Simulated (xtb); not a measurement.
**CH2F3OSn (SMILES FC(F)(F)[O][SnH2]): GFN0-xTB**

What is the energy change on altering one bond length of CH2F3OSn at GFN0-xTB? 

The calculation is run with xtb 6.7.1.

17 further runs of the same task are left out: 17 set aside as unsound or not needed.

**1. The structure to begin with**

CH2F3OSn: 8 atoms, total charge 0, spin state doublet. SMILES: `FC(F)(F)[O][SnH2]`. Geometry: relaxed at PBE0-D4/def2-TZVP. This is one conformer, not always the lowest.

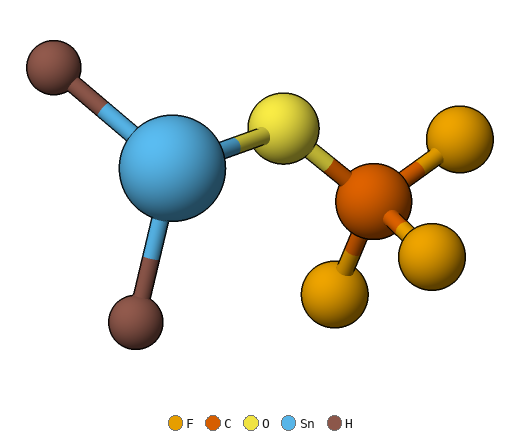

The structure, seen from a chosen angle (fluorine amber, carbon orange, oxygen yellow, tin blue, hydrogen brown).

**2. Energy and gradient at GFN0-xTB**

File mol.coord:

```
$coord
      3.791357523837     -0.386826937711     -2.616514792157  f
      1.556189463629     -0.749465381027     -1.511213981863  c
     -0.132658773949     -1.179756019604     -3.366547091021  f
      1.720406663859     -2.951752206665     -0.197287407411  f
      0.936359294752      1.170685334206     -0.074833154535  o
     -1.524253092123      0.865683537691      2.827408227665  sn
     -2.191704359341      4.022848974103      3.204408589528  h
     -3.981652944586     -0.899698607934      1.628754946815  h
$end
```

Run with:

```bash
$ xtb --json --grad --gfn 0 --chrg 0 --uhf 1 -- mol.coord > run.log
```

The log of the run:

```text
* xtb version 6.7.1
[...]
          :  # basis functions                  34          :
[...]
          :  # electrons                        37          :
[...]
 Zeroth order Hamiltonian       ...        0 min,  0.000 sec ( 11.910%)
[...]
         ::                     SUMMARY                     ::
         :::::::::::::::::::::::::::::::::::::::::::::::::::::
         :: total energy             -20.448462576886 Eh    ::
         :: gradient norm              0.043241418714 Eh/a0 ::
         :: HOMO-LUMO gap              5.531361061633 eV    ::
         ::.................................................::
         :: H0 energy                -20.332154850227 Eh    ::
         :: repulsion energy           0.067383617476 Eh    ::
         :: electrostat energy        -0.136542020283 Eh    ::
         :: -> Gsolv                   0.000000000000 Eh    ::
         ::    -> Gsasa                0.000000000000 Eh    ::
         ::    -> Gshift               0.000000000000 Eh    ::
         :: dispersion energy         -0.001986319990 Eh    ::
         :: short-range corr.         -0.045163003862 Eh    ::
         :: add. restraining           0.000000000000 Eh    ::
         :: total charge              -0.000000000000 e     ::
         :::::::::::::::::::::::::::::::::::::::::::::::::::::
[...]
        19        1.0000           -0.3893735             -10.5954 (HOMO)
        20                         -0.1860997              -5.0640 (LUMO)
[...]
     #   Z          covCN         q      C6AA      α(0)
     1   9 f        0.790    -0.274    12.080     4.004
     2   6 c        3.340     0.950    13.171     5.739
     3   9 f        0.789    -0.284    12.185     4.021
     4   9 f        0.795    -0.294    12.302     4.040
     5   8 o        1.622    -0.577    24.442     6.686
     6  50 sn       2.748     0.541   372.316    38.086
     7   1 h        0.922    -0.028     3.596     2.966
     8   1 h        0.921    -0.034     3.725     3.019
[...]
     #   Z sym  total        # sym  WBO       # sym  WBO       # sym  WBO
 ---------------------------------------------------------------------------
     1   9 f    1.019 --     2 c    0.890
     2   6 c    3.691 --     5 o    1.081     1 f    0.890     3 f    0.869
                             4 f    0.856
     3   9 f    1.015 --     2 c    0.869
     4   9 f    1.049 --     2 c    0.856
     5   8 o    2.399 --     2 c    1.081     6 sn   1.008
     6  50 sn   2.791 --     5 o    1.008     7 h    0.828     8 h    0.824
     7   1 h    0.989 --     6 sn   0.828
     8   1 h    0.990 --     6 sn   0.824
 ---------------------------------------------------------------------------
[...]
          | TOTAL ENERGY              -20.448462576886 Eh   |
          | GRADIENT NORM               0.043241418714 Eh/α |
          | HOMO-LUMO GAP               5.531361061633 eV   |
           -------------------------------------------------
[...]
```

Standard error:

```text
normal termination of xtb
```

It took 0.029 s on 1 thread of Intel Xeon Platinum 8375C at 2.90GHz (Ice Lake), shared host.

**3. The distorted shape**

File start.xyz:

```xyz
8
CH2F3OSn
F      2.140369    -0.170542    -1.237315
C      0.957569    -0.362442    -0.652415
F     -0.070200    -0.624300    -1.781500
F      1.044469    -1.527842     0.042885
O      0.629569     0.653658     0.107685
Sn    -0.672531     0.492258     1.643485
H     -1.025731     2.162958     1.842985
H     -1.972931    -0.441942     1.009185
```

Run with:

```bash
$ xtb start.xyz --grad --chrg 0 --uhf 1 --gfn0 --json --parallel 1 > xtb.out
```

The log of the run, shortened:

```text
* xtb version 6.7.1
[...]
          :  # basis functions                  34          :
[...]
          :  # electrons                        37          :
[...]
 Zeroth order Hamiltonian       ...        0 min,  0.000 sec ( 11.954%)
[...]
         ::                     SUMMARY                     ::
         :::::::::::::::::::::::::::::::::::::::::::::::::::::
         :: total energy             -20.430009181646 Eh    ::
         :: gradient norm              0.092931650002 Eh/a0 ::
         :: HOMO-LUMO gap              5.491040405744 eV    ::
         ::.................................................::
         :: H0 energy                -20.311243748656 Eh    ::
         :: repulsion energy           0.055788349070 Eh    ::
         :: electrostat energy        -0.132447115567 Eh    ::
         :: -> Gsolv                   0.000000000000 Eh    ::
         ::    -> Gsasa                0.000000000000 Eh    ::
         ::    -> Gshift               0.000000000000 Eh    ::
         :: dispersion energy         -0.001984848413 Eh    ::
         :: short-range corr.         -0.040121818080 Eh    ::
         :: add. restraining           0.000000000000 Eh    ::
         :: total charge               0.000000000000 e     ::
         :::::::::::::::::::::::::::::::::::::::::::::::::::::
[...]
        19        1.0000           -0.3902881             -10.6203 (HOMO)
        20                         -0.1884961              -5.1292 (LUMO)
[...]
     #   Z sym  total        # sym  WBO       # sym  WBO       # sym  WBO
 ---------------------------------------------------------------------------
     1   9 F    1.091 --     2 C    0.949
     2   6 C    3.689 --     5 O    1.169     1 F    0.949     4 F    0.912
                             3 F    0.657
     3   9 F    0.825 --     2 C    0.657
     4   9 F    1.111 --     2 C    0.912
     5   8 O    2.483 --     2 C    1.169     6 Sn   0.989
     6  50 Sn   2.776 --     5 O    0.989     7 H    0.827     8 H    0.823
     7   1 H    0.989 --     6 Sn   0.827
     8   1 H    0.990 --     6 Sn   0.823
 ---------------------------------------------------------------------------
[...]
          | TOTAL ENERGY              -20.430009181646 Eh   |
          | GRADIENT NORM               0.092931650002 Eh/α |
          | HOMO-LUMO GAP               5.491040405744 eV   |
           -------------------------------------------------
[...]
```

Standard error:

```text
normal termination of xtb
```

It took 0.029 s on 1 thread of Intel Xeon Platinum 8375C at 2.90GHz (Ice Lake), shared host.

**4. Summary of results**

At GFN0-xTB:

| quantity | value |
| --- | --- |
| first shape: total energy | -20.44846 Eh |
| first shape: dipole moment | 1.13 D |
| first shape: HOMO energy (partly filled) | -10.60 eV |
| first shape: LUMO energy | -5.06 eV |
| first shape: dispersion energy | -5.22 kJ/mol |
| first shape: largest force on an atom | 1.753 eV/Å |
| first shape: mean polarisability (D4 model) | 68.6 bohr³ |
| distorted shape: total energy | -20.43001 Eh |
| distorted shape: dipole moment | 2.65 D |
| distorted shape: HOMO energy (partly filled) | -10.62 eV |
| distorted shape: LUMO energy | -5.13 eV |
| distorted shape: dispersion energy | -5.21 kJ/mol |
| distorted shape: largest force on an atom | 3.690 eV/Å |
| distorted shape: mean polarisability (D4 model) | 68.6 bohr³ |
| energy change with the C2–F3 bond stretched from 1.347 to 1.549 Å | 0.502 eV |

With the C2–F3 bond stretched from 1.347 to 1.549 Å the energy rises by 0.50 eV (48.4 kJ/mol). The first shape isn't relaxed at this level, so the change isn't measured from a minimum. The largest force (first shape) is 1.75 eV/Å: the shape isn't a stationary point for this species at this level.
